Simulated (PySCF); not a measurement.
# C$_{3}$H$_{2}$F$_{2}$: NMR shielding calculation

System: C$_{3}$H$_{2}$F$_{2}$.
Method: GIAO HCTH407/aug-pcSseg-1 NMR shielding, non-relativistic, gas phase (PySCF 2.14.0).

The geometry comes from this level: GFN2-xTB. Figures and captions count atoms from 1; the log counts them from 0 in places.

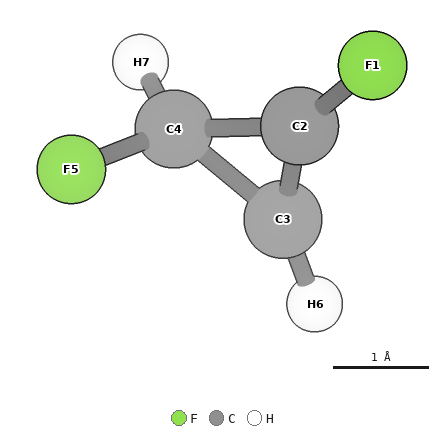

**Figure 1.** The structure as given in the input (ball-and-stick view, seen at a tilt; atoms are numbered from 1 in the order of the input). Bond lengths as drawn: C–C 1.30 to 1.50 Å, C–F 1.31 to 1.38 Å and C–H 1.06 to 1.08 Å.

### Summary

| quantity | value |
| --- | --- |
| outcome | converged |
| total energy | −315.025407 hartree |
| HOMO | −7.43 eV |
| LUMO | −1.36 eV |
| dipole moment | 1.94 D |
| isotropic shielding, F | 295.2 to 315.1 ppm |
| isotropic shielding, C | 22.4 to 107.0 ppm |
| isotropic shielding, H | 26.2 ppm |
| hardware | 1 CPU thread, shared host |
| wall time | 11 s |
| peak memory | 0.59 GiB |

Settings chosen away from the usual ones: HCTH407/aug-pcSseg-1.

### Input
```
{"job": {"kind": "nmr", "xc": "HCTH407", "basis": "aug-pcSseg-1", "pop": false}, "charge": 0, "multiplicity": 1}
F     -0.870268     1.638316     1.085201
C     -0.466833     0.608884     0.381769
C     -0.710076    -0.302336    -0.516707
C      0.655288    -0.301736     0.111796
F      1.716400     0.166080    -0.633059
H     -1.342226    -0.741492    -1.247791
H      1.021048    -1.062810     0.791713
```

The first line tells a small driver script what to run in PySCF; the rest is the geometry in Å.

Run as:
```bash
OMP_NUM_THREADS=1 python <driver script> task.json out
```

### What the program printed
```
coarse grid: 6672 points
cycle   1  E = -314.9166395883  dE =  7.918e-01  |g| = 6.741e-01  |ddm| = 3.623e+00
cycle   2  E = -314.7244140565  dE =  1.922e-01  |g| = 1.285e+00  |ddm| = 1.692e+00
cycle   3  E = -314.9850479950  dE = -2.606e-01  |g| = 1.705e-01  |ddm| = 1.224e+00
cycle   4  E = -314.9909457741  dE = -5.898e-03  |g| = 5.355e-02  |ddm| = 3.022e-01
cycle   5  E = -314.9913004811  dE = -3.547e-04  |g| = 3.281e-02  |ddm| = 9.503e-02
cycle   6  E = -314.9915241083  dE = -2.236e-04  |g| = 7.048e-03  |ddm| = 4.678e-02
cycle   7  E = -314.9915346586  dE = -1.055e-05  |g| = 3.194e-03  |ddm| = 1.172e-02
cycle   8  E = -314.9915367775  dE = -2.119e-06  |g| = 3.580e-04  |ddm| = 4.220e-03
final grid: 67576 points
cycle   9  E = -315.0253782191  dE = -6.334e-05  |g| = 1.403e-02  |ddm| = 1.364e-01
cycle  10  E = -315.0252935829  dE =  8.464e-05  |g| = 2.703e-02  |ddm| = 3.326e-02
cycle  11  E = -315.0254038642  dE = -1.103e-04  |g| = 3.484e-03  |ddm| = 2.603e-02
cycle  12  E = -315.0254067487  dE = -2.884e-06  |g| = 8.829e-04  |ddm| = 5.060e-03
cycle  13  E = -315.0254069255  dE = -1.768e-07  |g| = 1.741e-04  |ddm| = 1.281e-03
cycle  14  E = -315.0254069323  dE = -6.758e-09  |g| = 3.520e-05  |ddm| = 2.544e-04
cycle  15  E = -315.0254069324  dE = -1.468e-10  |g| = 1.816e-05  |ddm| = 5.207e-05
```

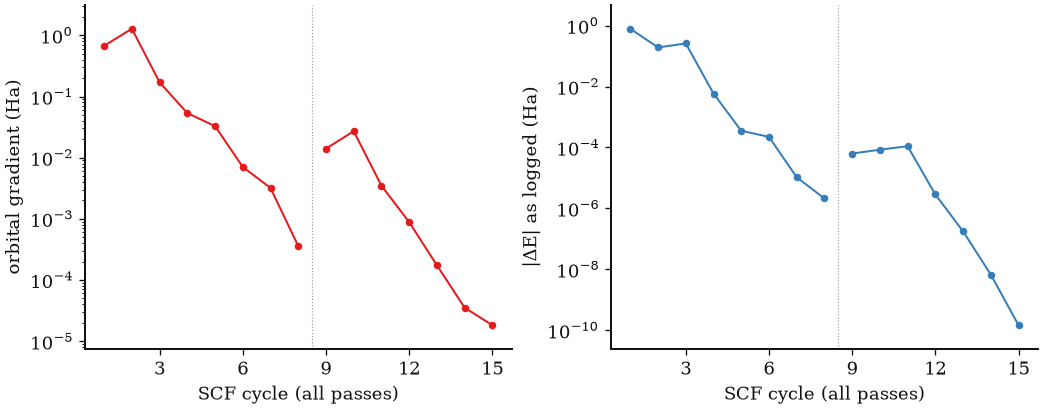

**Figure 2.** Convergence of the self-consistent field: orbital gradient and size of the energy change against the SCF cycle. The dotted line marks the change from a coarse to the final integration grid. The first 8 cycles use a coarse grid, the final grid takes over at cycle 9, and the field converges after 15 cycles in all.

```
converged SCF energy = -315.0254069324

GIAO shielding tensors (ppm)
atom      isotropic    diamagn.    paramagn.     s11        s22        s33       span
  0 F      295.247     480.421    -185.174    144.878    250.392    490.472    345.594
  1 C       22.370     232.067    -209.697    -80.433     63.619     83.924    164.357
  2 C       94.445     241.773    -147.327     15.290     99.545    168.501    153.211
  3 C      107.036     222.983    -115.946     59.951     72.423    188.735    128.784
  4 F      315.114     475.711    -160.597    232.671    300.823    411.848    179.177
  5 H       26.171      32.378      -6.207     23.848     25.465     29.199      5.350
  6 H       26.200      22.079       4.120     21.180     25.823     31.596     10.417
```

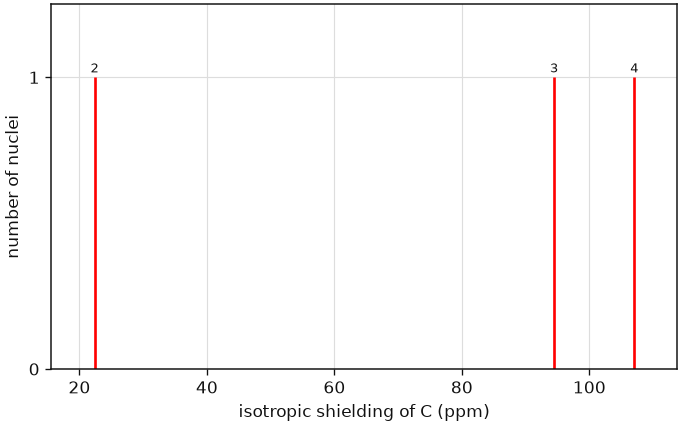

**Figure 3.** Isotropic shieldings of the carbon nuclei in this fixed geometry, labelled by atom number; shielding grows to the right, so chemical shift grows to the left. The least shielded is C2 (22.4 ppm), the most shielded C4 (107.0 ppm).

Hardware: one thread of Arm Neoverse V1. The machine was shared with other jobs.
